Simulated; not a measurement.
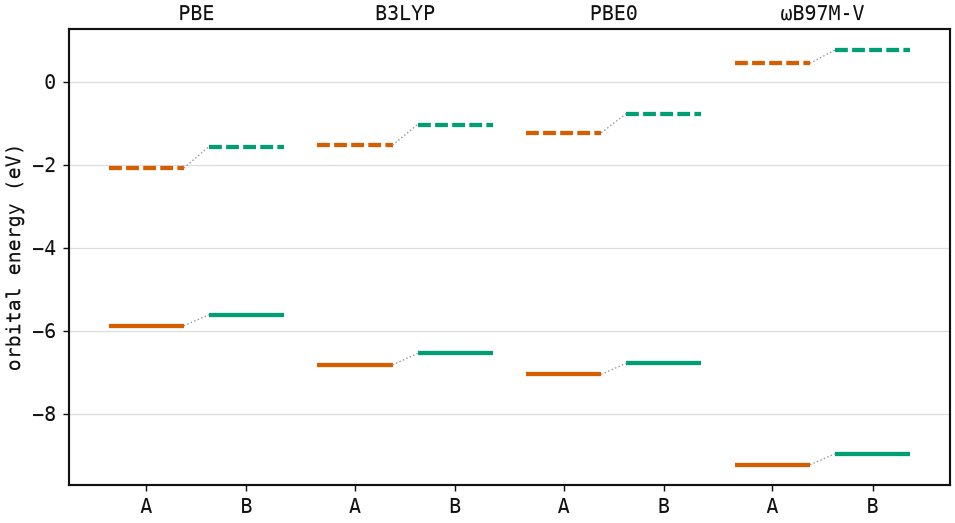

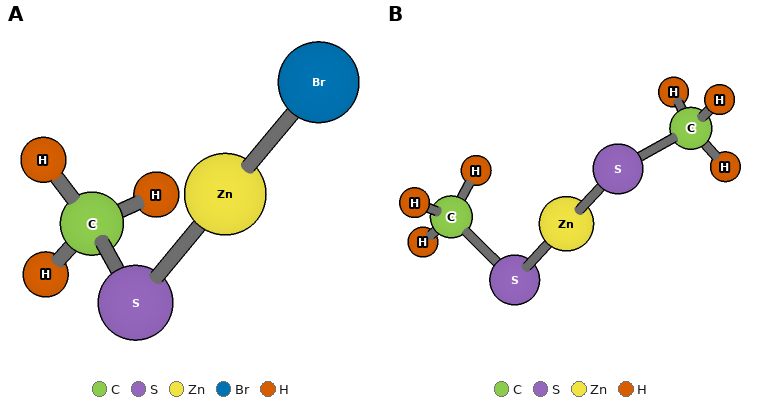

One change: A, CH₃BrSZn (SMILES C[S][Zn][Br]), becomes B, C₂H₆S₂Zn (SMILES C[S][Zn][S]C). Br on Zn is replaced by CH₃S (bound through S). HOMO (solid) and LUMO (dashed) computed in def2-TZVPP at PBE0-D4/def2-TZVP geometries, both minima by their frequencies, gas phase. Empty levels above zero depend strongly on the basis.

Question: What does the change do to HOMO and LUMO?

Answer: PBE: the HOMO rises by 0.26 eV, the LUMO rises by 0.52 eV, and the separation goes from 3.80 to 4.05 eV. B3LYP: the HOMO rises by 0.28 eV, the LUMO rises by 0.50 eV, and the separation goes from 5.30 to 5.52 eV. PBE0: the HOMO rises by 0.27 eV, the LUMO rises by 0.46 eV, and the separation goes from 5.82 to 6.01 eV. ωB97M-V: the HOMO rises by 0.26 eV, the LUMO rises by 0.32 eV, and the separation goes from 9.67 to 9.73 eV.

Question: Do the functionals agree on the effect?

Answer: They agree on the direction for both levels; the HOMO shift lies between 0.26 and 0.28 eV and the LUMO shift between 0.32 and 0.52 eV, while the separations themselves differ by up to 5.9 eV between functionals.

Caveats: one conformer of each flexible molecule.
